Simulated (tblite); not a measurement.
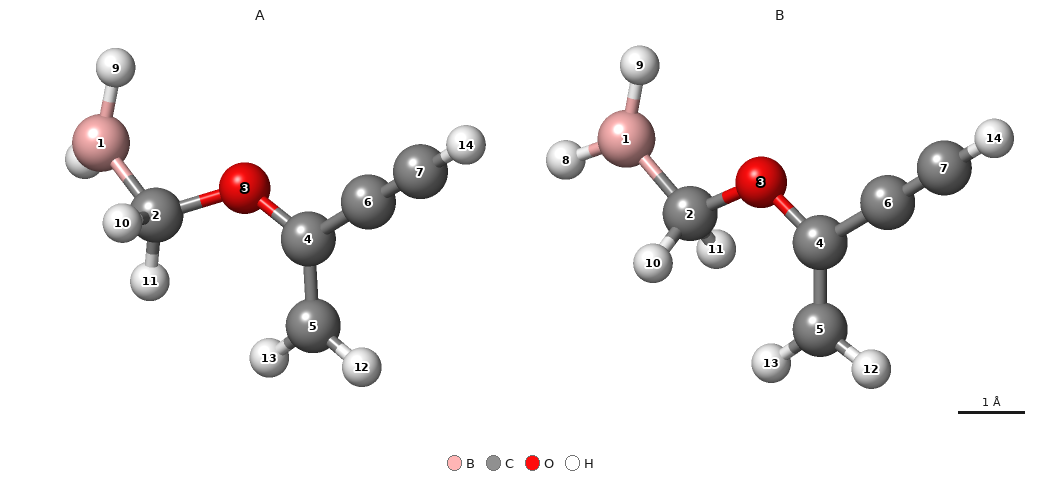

Two geometries of C5H7BO, drawn at one scale. One is the start of a relaxation, the other its converged end. Style: ball-and-stick. Shown at a tilt.

Theory: GFN2-xTB geometry optimisation, gas phase (tblite 0.8.0). 

### Which of the two is the end point?

Structure B is the relaxed one. Over 94 geometry steps the energy falls by 0.722 eV. H11 moves most after the best rigid fit: 1.08 Å. By element the largest moves are H 1.08 Å, O 0.40 Å, C 0.35 Å, B 0.11 Å. Some distances before and after: C2–H10 1.138 → 1.103 Å, O3–C4 1.394 → 1.361 Å, C7–H14 1.073 → 1.049 Å, B1–H9 1.188 → 1.164 Å. Bond angles that change, for instance: O3–C4–C6 122.1° → 111.9°, O3–C4–C5 120.1° → 127.8°, H8–B1–H9 115.4° → 121.7°. Groups turn about O3–C4 by about 45°.

Run time: the GFN2-xTB geometry optimisation behind this (14 atoms in its input) needed 0.48 s of wall time on one thread of Arm Neoverse V1, with a peak memory of 0.18 GiB. The host was shared, so the time is rough.
